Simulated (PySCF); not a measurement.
# Run report: SrF (charge +1), single-point calculation

- system: SrF, charge +1
- method: wB97M-V/def2-TZVPP, RKS, core potentials def2-svp (PySCF 2.14.0)

The geometry is that of the parent species in another charge or spin state. The geometry comes from this level: GFN2-xTB.

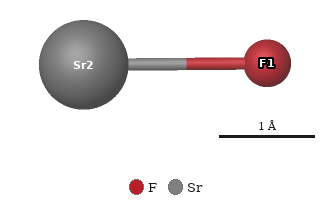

Fig. 1: The structure (ball-and-stick view, seen on its broad side; atoms are numbered from 1 in the order of the input). Sticks mark near contacts. Bond lengths as drawn: F–Sr 1.94 Å.

## Input (calc.py)
```python
from pyscf import gto, dft

mol = gto.Mole()
mol.atom = '''
F        0.000000       0.000000       0.000000
Sr       0.000000       0.000000       1.943020
'''
mol.charge = 1
mol.basis = 'def2-tzvpp'
mol.max_memory = 1860
mol.verbose = 3
mol.ecp = {'Sr': 'def2-svp'}
mol.build()

mf = dft.RKS(mol)
mf.xc = 'wb97m-v'
mf.nlcgrids.level = 1
mf.conv_tol = 1e-10
mf.grids.level = 5
mf.kernel()
if not mf.converged:
    mf = mf.newton().run(mf.mo_coeff, mf.mo_occ)

e_tot = mf.e_tot
print('E(%s) = %.9f' % ('WB97M-V', e_tot))
```

Run on 1 thread of Arm Neoverse V2, 24 GiB of memory available, shared host.

Launched with:
```bash
OMP_NUM_THREADS=1 python calc.py
```

## Output
```
converged SCF energy = -130.367857946156
E(WB97M-V) = -130.367857946
```

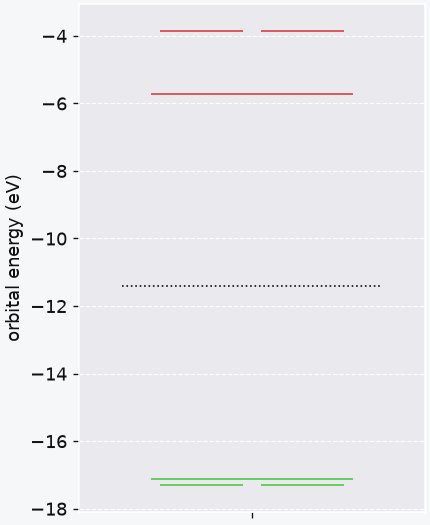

Fig. 2: Orbital energies near the frontier; the dotted line parts filled from empty levels, and levels within 0.02 eV of each other stand side by side. Highest filled −17.12 eV, lowest empty −5.72 eV, 11.40 eV apart.

## Summary

| quantity | value |
| --- | --- |
| outcome | converged |
| total energy | −130.367858 hartree |
| basis functions | 71 |
| HOMO | −17.12 eV |
| LUMO | −5.72 eV |
| wall time | 17 s |
| peak memory | 0.36 GiB |

## Remarks

Further notes kept with the run: dipole of an ion depends on the origin.
